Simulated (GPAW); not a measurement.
# TlFeCl₃: crystal density minus free atoms

TlFeCl₃ in the hexagonal space group P6₃/mmc, a = 7.121 Å and c = 5.786 Å. The map shows the electron density less that of free, spherical, neutral atoms set at the same places, in a plane through a Fe atom and its nearest Cl neighbour. It comes from a PBE density from GPAW (a 450 eV cutoff and 3 × 3 × 3 k-points). The geometry is the one relaxed with PBE. The run is spin-polarised and started ferromagnetic. Orange marks more electrons than in the free atoms, purple fewer; grey discs hide the 0.65 Å about each nucleus in or near the plane.

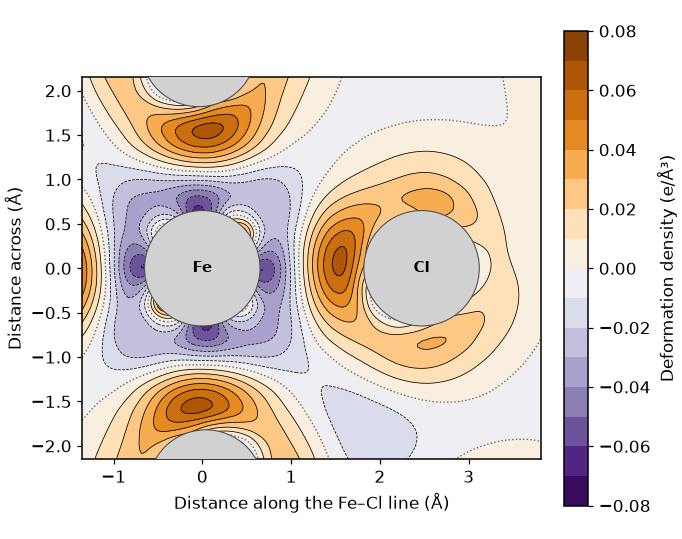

Fe and Cl are 2.47 Å apart. Along the line between them the deformation density peaks 0.93 Å from Cl, at 0.070 e/Å³; halfway it is 0.031 e/Å³. A shell of extra density surrounds Cl, while Fe is ringed by a deficit. Summed over the region nearest to each atom, the charges are Cl −0.17 e, Fe +0.17 e and Tl +0.35 e (positive: electrons lost). In the whole cell, more than half an ångström from the nuclei, the deformation density runs from −0.100 to 0.309 e/Å³. The structure is taken as given: this run doesn't tell whether it is the form that the compound takes at room conditions.

Values given without a source come from calculations.

Cost of the run (GPAW, SCF and density, PBE, spin-polarised, TlFeCl3, 10 atoms, k-mesh 3×3×3, cutoff 450 eV): 57 s of wall time on 4 MPI ranks of Arm Neoverse V1, shared host.
